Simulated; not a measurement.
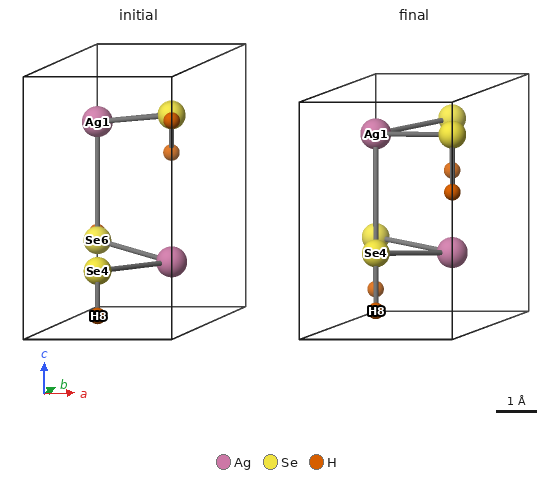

The structure of crystalline AgH$_{2}$Se$_{2}$ (a generated structure, set up in Cmc2_1) before (left) and after (right) a relaxation, at one scale.

Style: ball-and-stick. Shown: the cell of the calculation, slightly off an axis.

The start is a swapped structure.

The calculation used DFT, PAW plane waves, LDA. Settings: plane-wave cutoff 420 eV; k-point mesh 6 × 6 × 3; occupations gaussian; smearing width 0.2328 eV; no spin polarisation; cell and atoms relaxed; force threshold 0.03 eV/Å; at most 40 steps.

Question: Describe what moved and what it gained.

Answer: Over 20 accepted moves (23 points after the start) the energy falls by 240 meV per atom. With the target pressure of 5 GPa, the enthalpy E + pV changes by −347 meV per atom. The largest force component goes from 6.3 to 0.00096 eV/Å. Pressure: 11.29 GPa at the start and 5.00 GPa at the end. The line search rejected the trial step at point 16 of the run, counted from 0. The SCF was repeated twice at an unchanged geometry on a basis and grid sized afresh for the cell, which shifted the energy by 0.8 meV per atom at most. The largest moves relative to the cell, 1.32 Å, are those of H atoms. Largest moves by element: H 1.32 Å, Se 1.13 Å, Ag 0.86 Å. Cell: a 3.755 → 3.871 Å (+3.1 %), b 7.004 → 6.098 Å (−12.9 %), c 6.697 → 6.054 Å (−9.6 %), γ 74.5° → 71.5°. Volume −20.1 %. Some distances before and after: Ag–Se 4.863 → 3.300 Å, Se–Se 3.985 → 3.098 Å, Ag–Se 3.002 → 3.301 Å, H–Se 1.276 → 1.504 Å. Bond angles that change, for instance: Ag–Se–H 129.9° → 100.1°, Ag–Se–H 112.1° → 100.1°. The space group (tolerance 0.01 Å) goes from Cmc2_1 (No. 36) to Fmm2 (No. 42).

Cost: the run behind this (10 atoms in its input) took 3.8 min (wall time) on 2 threads (processor not recorded). The command was `dft run input.yaml --threads 2 --pin off --max-ram 3584MiB --backend cpu --events-out ev --progress --plain --runs-dir out`. The program was a development build.
